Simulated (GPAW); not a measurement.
# Charge redistribution in AgCl

AgCl in the cubic space group Fm3̄m; a = 5.613 Å. The map shows the electron density less that of free, spherical, neutral atoms set at the same places, in a plane through a Ag atom and its nearest Cl neighbour. It comes from a PBE density from GPAW (a 450 eV cutoff and 6 × 6 × 6 k-points). The cell and the atoms were relaxed with PBE first. Red marks more electrons than in the free atoms, blue fewer; grey discs hide the 0.65 Å about each nucleus in or near the plane.

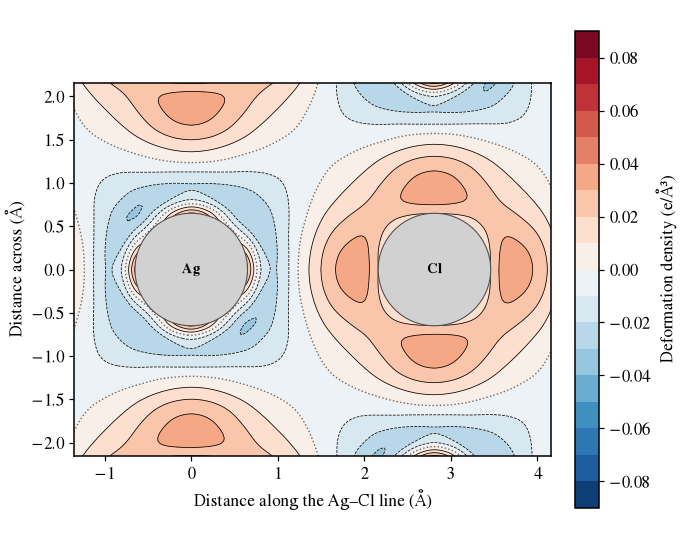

Ag and Cl are 2.81 Å apart. Halfway between them the deformation density is 0.014 e/Å³. In this plane Cl sits in a shell of extra electrons and Ag in one of missing electrons. Summed over the region nearest to each atom, the charges are Cl −0.22 e and Ag +0.22 e (positive: electrons lost). In the whole cell, more than half an ångström from the nuclei, the deformation density runs from −0.042 to 0.078 e/Å³.

Unless a measurement is named, the values are calculated.

Run time: 12 s on 1 thread of Intel Xeon at 2.80GHz (Skylake/Cascade Lake), shared host (GPAW, SCF and density, PBE, AgCl, 2 atoms, k-mesh 6×6×6, cutoff 450 eV).
